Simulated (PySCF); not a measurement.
## Electronic structure of C₃H₉BO₂Si₂ in real space

```xyz
17

C     3.0183   -0.1237    0.4121
O     1.9631   -0.8801   -0.1190
C     0.6595   -0.3968   -0.0910
C     0.4021    0.8164    0.4691
O    -0.7570    1.4481    0.5912
Si   -2.3441    1.1696    0.1946
Si   -2.2534   -0.9085   -0.7953
B    -0.3467   -1.3602   -0.7361
H     3.9136   -0.7207    0.2420
H     2.9014    0.0460    1.4887
H     3.1295    0.8406   -0.0972
H     1.2039    1.4137    0.8965
H    -2.6318    2.3758   -0.5875
H    -2.9745    1.3483    1.5060
H    -2.8579   -0.8598   -2.1429
H    -3.1403   -1.8455   -0.0737
H     0.1072   -2.3511   -1.1676
```

Geometry: GFN2-xTB.

All numbers below come from PySCF, PBE0/def2-SVPD, SCF density, gas phase.

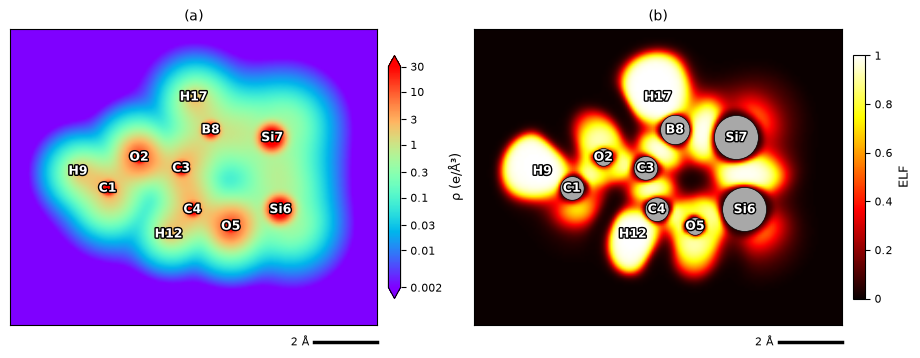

Figure 1. (a) total electron density; (b) electron localisation function on the plane of atoms C3, B8 and Si7. Grey discs cover the atomic cores in the ELF map.

> Describe what can be read from this map.

- The plane passes through C, O, Si, B and H nuclei.
- C–O (1.33 Å): ρ is about 2.5 e/Å³ halfway; the ELF peaks at about 0.90 between the atoms (a polar covalent bond).
- C–C (1.36 Å): ρ is about 2.2 e/Å³ halfway; the ELF peaks at about 0.95 between the atoms; localised, covalent bonding.
- C–B (1.54 Å): the density is about 1.5 e/Å³ at the midpoint; the ELF peaks at about 0.95 between the atoms, as expected for localised, covalent bonding.
- Si–O (1.66 Å): ρ at the midpoint is about 1 e/Å³; the ELF peaks at about 0.85 between the atoms (a polar covalent bond).
- Si–B (1.96 Å): ρ at the midpoint is about 0.83 e/Å³; the ELF peaks at about 1 between the atoms: a covalent bond.
- The ELF also peaks beside O5 and O2, away from the bonds: lone-pair regions.

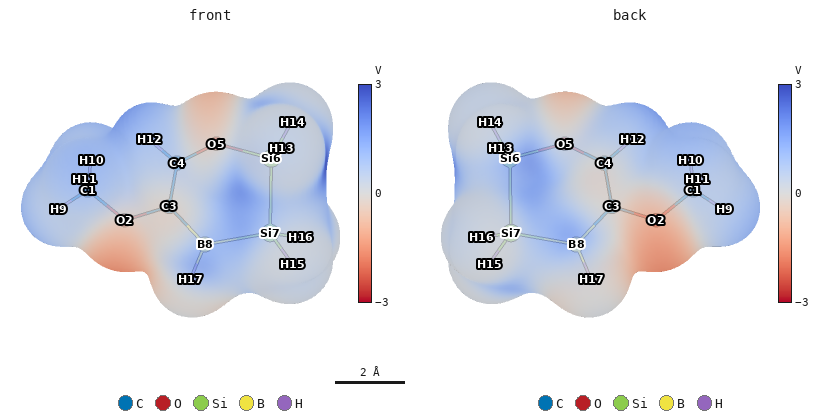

Figure 2. The electrostatic potential painted on the density surface at 0.004 e/bohr³, seen from the front and from behind; the colour scale runs from red (negative) to blue (positive).

> Which sites attract a positive test charge, and which a negative one?

A positive charge is drawn to the negative regions and a negative charge to the positive ones. The most negative region (about −1.6 V, or −37 kcal/mol for a unit charge) lies over O2, the most positive (about +2.5 V, or +58 kcal/mol for a unit charge) over Si6. O2 is a likely acceptor of a hydrogen bond.

> How polar is the molecule by this calculation?

Its dipole moment is 1.51 D.

Run time: the TDDFT PBE0/def2-SVPD run behind this (17 atoms in its input) took 1.9 min (wall time) on one thread of Arm Neoverse N1, with a peak memory of 0.99 GiB. The host was shared, so the time is rough.
